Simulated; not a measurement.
Density-of-states calculation of ThOs2 (part 1 of 2)

System: ThOs2 (6 atoms in the cell).
Method: DFT PBEsol+U by linear response, scalar-relativistic, plane waves, PAW, no spin polarisation.

It belongs to a series of runs on one base structure; here: U by linear-response. Figures and captions count atoms from 1; the log counts them from 0 in places.

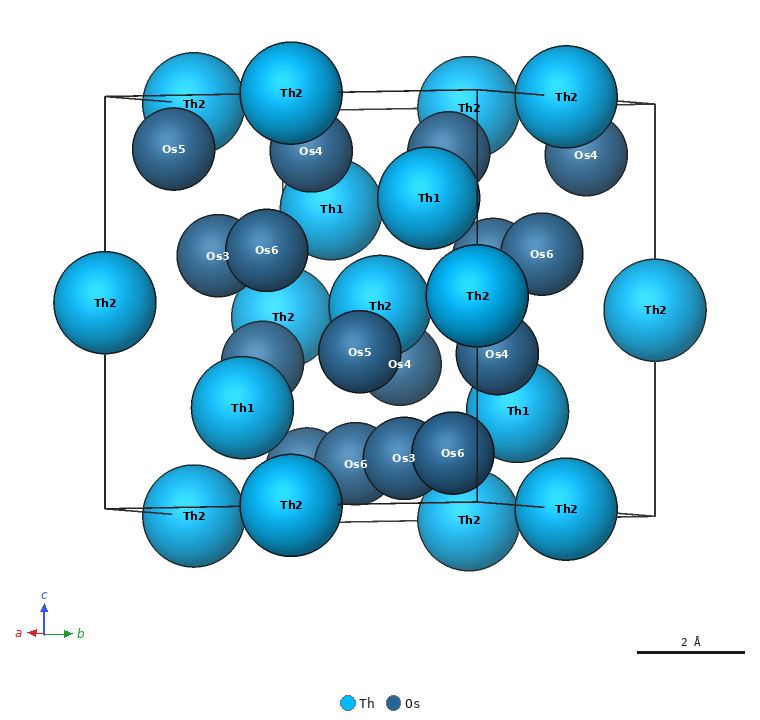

Figure 1. The structure (spheres-only view of the cell 4 times as large as that of the calculation, set on its symmetry axes, seen at an oblique angle; atoms are numbered from 1 in the order of the input).

## The input
```yaml
crystal:
  lattice:
    - [0.0, 3.8575004176, 3.8575004176]
    - [3.8575004176, 0.0, 3.8575004176]
    - [3.8575004176, 3.8575004176, 0.0]
  atoms:
    - { symbol: Th, position: [0.75, 0.75, 0.75] }
    - { symbol: Th, position: [0.5, 0.5, 0.5] }
    - { symbol: Os, position: [0.125, 0.125, 0.125] }
    - { symbol: Os, position: [0.625, 0.125, 0.125] }
    - { symbol: Os, position: [0.125, 0.625, 0.125] }
    - { symbol: Os, position: [0.125, 0.125, 0.625] }
basis:
  ecutwfc: 420
  ecutrho_ratio: 4
kpoints:
  mp_grid: { grid: [6, 6, 6] }
hamiltonian:
  xc: pbesol
  hubbard:
    sites: [{ species: Th, l: f, u_eff: linear-response }]
    lr: { qmesh: [2, 2, 2] }
scf:
  occupations: { method: gaussian, width: 0.05 }
output:
  forces: true
  stress: true
  eigenvalues: true
  populations: true
  hubbard: { sites: [{ species: Th, l: f }] }
  dos: { projected: true, de: 0.02 }
  write_density: true
  write_potential: true
  elf: true
  volumetric_format: npy
```

Launched with:
```bash
dft run input.yaml --threads 8 --pin off --max-ram 12288MiB --backend cpu --events-out ev --progress --plain --runs-dir out
```

## The program's output
```
Warning: output.stress: scf.convergence.dr2_threshold = 1e-7 eV (the SCF's general default) is looser than the 6e-10 eV advised for a printed stress (1e-10 eV for each atom of the cell: 6). What an SCF threshold leaves in a stress goes as its square root, and in the free energy as the threshold itself, and one threshold admits the most on a small cell: of the crystals measured, under no hybrid functional and no lock of the moments, on runs that ended without the residual-converged pass, on stresses that held no estimate of that error, the worst erred by over 100 MPa in a component at 1e-7 eV an atom and by under 5 at 1e-10. Set scf.convergence.dr2_threshold to 6e-10 eV or tighter. The threshold is an SCF's pass mark: one that does not reach it within its budget of iterations ends unconverged, or closes short of it on a stop that the run arms, and scf.convergence.dr2_threshold's page says what that costs each kind of run
Th: projections on atomic orbitals take those of the free atom [Xe 4f14 5d10] 5f0 6s2 6p6 6d2 7s2, of charge +0.00 (hamiltonian.pseudopotentials.projection_atoms); the dataset's partial waves leave at most 9.8e-5 of an orbital's norm unspanned inside its sphere
Os: projections on atomic orbitals take those of the free atom [Kr 4d10 4f14] 5s2 5p6 5d6 6s2, of charge +0.00 (hamiltonian.pseudopotentials.projection_atoms); the dataset's partial waves leave at most 7.8e-5 of an orbital's norm unspanned inside its sphere
Engine: dft, aarch64-unknown-linux-gnu
Pseudopotentials: kind: paw
Pseudopotential: Th, paw, valence charge 12, recommended cutoff 420 eV (normal), Th.paw
Pseudopotential: Os, paw, valence charge 16, recommended cutoff 420 eV (normal), Os.paw
Functional definition: PBEsol
  exchange = pbesol_x
  correlation = pbesol_c
davidson cushion auto → on  (block headroom 9 < Hubbard manifold empty extent 14; pin scf.eigensolver.cushion to override)
LR-U cycle 1: input U_eff = [0.000, 0.000] eV
Crystal: 6 atoms, lattice volume = 114.802 Å³
Basis set: ecut = 420 eV, 2229 PW (Γ), exchange–correlation on 80×80×80 points (8 copies of the dense FFT grid, shifted against one another)
Bands: 53, of which v1, the nominal top of the filled ones, is band 44 counted from 1 (43 counted from 0)
Symmetry: 48 space group operations
Space group: Fd-3m (ITA 227), of the structure as read, at distance tolerance 4.9e-5 Å
k-points: 16 of 216
Non-local potential: Th, projectors of the file, l = 0: 3, l = 1: 2, l = 2: 2, l = 3: 3
Non-local potential: Os, projectors of the file, l = 0: 3, l = 1: 2, l = 2: 2, l = 3: 1
PAW form: soft (Blöchl's): semilocal exchange-correlation on the pseudo side does not see the compensation charge
PAW frozen core: Th, regenerated for the run's functional, and the local potential with it (the file was generated under x = pbe(κ = 0.804, μ = 0.2195149727645171), c = pbe(β = 0.06672455060314922))
PAW frozen core: Os, regenerated for the run's functional, and the local potential with it (the file was generated under x = pbe(κ = 0.804, μ = 0.2195149727645171), c = pbe(β = 0.06672455060314922))
PAW one-centre angular grid: Th, 590 points (default); XC on 64 Gauss nodes
PAW one-centre angular grid: Os, 590 points (default); XC on 64 Gauss nodes
Initial density: superposition of atomic densities (chi_scale 0.1, normalization cell, long waves kept (reshape's long-wave potential 0.00 eV rms))
Initial wavefunctions: pseudopotential atomic-orbital guess
Functional: x = pbesol(κ = 0.804, μ = 0.12345679012345678), c = pbesol(β = 0.046)
iter 1 solved again at ethr=7.55e-2 eV; its pass at ethr=1.00e-1 eV (dr2=6.64e1 eV) is discarded
SCF iter   1: F=—  HF=-71125.009995 eV  |F-HF|=—  |Δ(HF+E_count)|=         —  Δρ=1.46e-1  dr2=6.65e1  ethr=7.55e-2  ⟨swp⟩=2.2  Hψ=4506  notcnv=0
preconditioner: auto → Resta (q_TF=auto, 2.610 Å⁻¹)  ε∞=12.7  [insulator: Δε(μ)=0.049 eV  Ē_g=7.318 eV  σ=0.050 eV  W_gap=0.51  n_scr=26 (ndim 8)  ℏωp=25.0 eV  f_vac=0.000  D(μ)=4.03/eV (n_scr^D=26)  ε∞_Penn≈12.7]
SCF iter   2: F=—  HF=-71118.534847 eV  |F-HF|=—  |Δ(HF+E_count)|=    6.48e0  Δρ=4.90e-2  dr2=6.93e0  ethr=7.55e-2  ⟨swp⟩=4.4  Hψ=2103  notcnv=0
preconditioner: auto → Kerker (q_TF=auto, 2.610 Å⁻¹)  [metal: Δε(μ)=0.039 eV  Ē_g=7.867 eV  σ=0.050 eV  W_gap=0.40  n_scr=26 (ndim 8)  ℏωp=25.0 eV  f_vac=0.000  D(μ)=9.37/eV (n_scr^D=112)]
SCF iter   3: F=—  HF=-71117.796328 eV  |F-HF|=—  |Δ(HF+E_count)|=   7.39e-1  Δρ=2.16e-2  dr2=9.57e-1  ethr=7.87e-3  ⟨swp⟩=4.1  Hψ=2032  notcnv=0  defer=2
SCF iter   4: F=—  HF=-71118.024899 eV  |F-HF|=—  |Δ(HF+E_count)|=   2.29e-1  Δρ=3.19e-2  dr2=3.13e0  ethr=1.09e-3  ⟨swp⟩=5.2  Hψ=2840  notcnv=0  recentre
SCF iter   5: F=—  HF=-71117.673239 eV  |F-HF|=—  |Δ(HF+E_count)|=   3.52e-1  Δρ=6.32e-3  dr2=9.87e-2  ethr=1.09e-3  ⟨swp⟩=5.1  Hψ=2596  notcnv=0  defer=1
iter 6 solved again at ethr=8.05e-7 eV; its pass at ethr=1.12e-4 eV (dr2=7.09e-4 eV) is discarded
SCF iter   6: F=—  HF=-71117.660133 eV  |F-HF|=—  |Δ(HF+E_count)|=   1.31e-2  Δρ=8.15e-4  dr2=8.85e-4  ethr=8.05e-7  ⟨swp⟩=5.4  Hψ=4762  notcnv=0
SCF iter   7: F=—  HF=-71117.659910 eV  |F-HF|=—  |Δ(HF+E_count)|=   2.23e-4  Δρ=1.65e-4  dr2=3.23e-5  ethr=8.05e-7  ⟨swp⟩=3.2  Hψ=2096  notcnv=0
SCF iter   8: F=—  HF=-71117.659907 eV  |F-HF|=—  |Δ(HF+E_count)|=   2.91e-6  Δρ=5.51e-5  dr2=4.14e-6  ethr=3.67e-8  ⟨swp⟩=4.8  Hψ=2164  notcnv=0
SCF iter   9: F=—  HF=-71117.659906 eV  |F-HF|=—  |Δ(HF+E_count)|=   7.07e-7  Δρ=1.72e-5  dr2=3.92e-7  ethr=4.71e-9  ⟨swp⟩=3.4  Hψ=1869  notcnv=0
SCF iter  10: F=—  HF=-71117.659906 eV  |F-HF|=—  |Δ(HF+E_count)|=   4.34e-8  Δρ=1.54e-6  dr2=2.66e-9  ethr=4.46e-10  ⟨swp⟩=4.4  Hψ=2221  notcnv=0
SCF iter  11: F=—  HF=-71117.659906 eV  |F-HF|=—  |Δ(HF+E_count)|=   1.95e-9  Δρ=4.33e-7  dr2=3.42e-10  ethr=3.03e-12  ⟨swp⟩=4.9  Hψ=2897  notcnv=0
SCF iter  12: F=—  HF=-71117.659906 eV  |F-HF|=—  |Δ(HF+E_count)|=  5.82e-11  Δρ=9.19e-8  dr2=2.51e-11  ethr=1.58e-12 (applied; sched 1.00e-12)  ⟨swp⟩=2.0  Hψ=1739  notcnv=0
SCF iter  13: F=-71117.659906 eV  HF=-71117.659906 eV  |F-HF|=2.91e-11  |Δ(HF+E_count)|=    0.00e0  Δρ=1.81e-8  dr2=3.05e-13  ethr=1.58e-12 (applied; sched 1.00e-12)  ⟨swp⟩=2.0  Hψ=1739  notcnv=0
SCF 1 converged in 13 iterations: F = -71117.659906 eV  dr2 = 3.05e-13
  greatest PAW one-centre occupation: 1.000 electrons in one spin orbital (limit 2), on the Os atom at site 5 (counted from 0), in its partial waves of l = 0
LR-U reference ψ shed before the perturbed-orbit SCFs — 0.03 GiB of wavefunction and exchange-operator storage released
NSCF: frozen V_eff on 16 k-points
NSCF: frozen V_eff on 64 k-points
DFPT response loops at q = (0, 0, -0.5) (fractional): preconditioner auto → Kerker (q_TF=auto, 2.610 Å⁻¹) (partly filled bands, converged f_vac=0.000); β = 1.00, the filter's whole step (`scf.mixing.beta` (0.50) is not read by the response loops under this deck's `scf.mixing.preconditioner`; to damp them name `kerker` or `kerker_dos`, under which they read `scf.mixing.beta`, and type it under 1.00, their step now; both keys bind the ground state too); Broyden in place of MSR1
NSCF: frozen V_eff on 60 k-points
DFPT response loops at q = (0, -0.5, -0.5) (fractional): mixed as the last ones told, above
NSCF: frozen V_eff on 16 k-points
DFPT response loops at q = (0, 0, 0) (fractional): mixed as the last ones told, above
LR-U cycle 1: largest |computed − input| of the U and V asked for = 2.0798 eV
LR-U result after 1 cycle(s), on the 2×2×2 q mesh at shift [0, 0, 0]:
  orbit [0, 1]: n₀ = 0.7282, χ₀ = -0.3020 eV⁻¹, χ = -0.1855 eV⁻¹, U = 2.080 eV (written back: yes)
  q = [0.0000, 0.0000, 0.0000], weight 0.1250: sites [0] shifted on 16 pairs of k-points with 53 bands, 5 passes, the loops' stops and last bands leave some 8.7e-5 eV⁻¹ in χ
  q = [0.0000, 0.0000, -0.5000], weight 0.5000: sites [0] shifted on 32 pairs of k-points with 53 bands, 7 passes, the loops' stops and last bands leave some 8.6e-5 eV⁻¹ in χ
  q = [0.0000, -0.5000, -0.5000], weight 0.3750: sites [0] shifted on 30 pairs of k-points with 53 bands, 5 passes, the loops' stops and last bands leave some 9.2e-5 eV⁻¹ in χ
```

Timing: the run behind this (6 atoms in its input) took 24 s of wall time on 8 threads of Arm Neoverse V1. The host was shared, and the program was a development build.
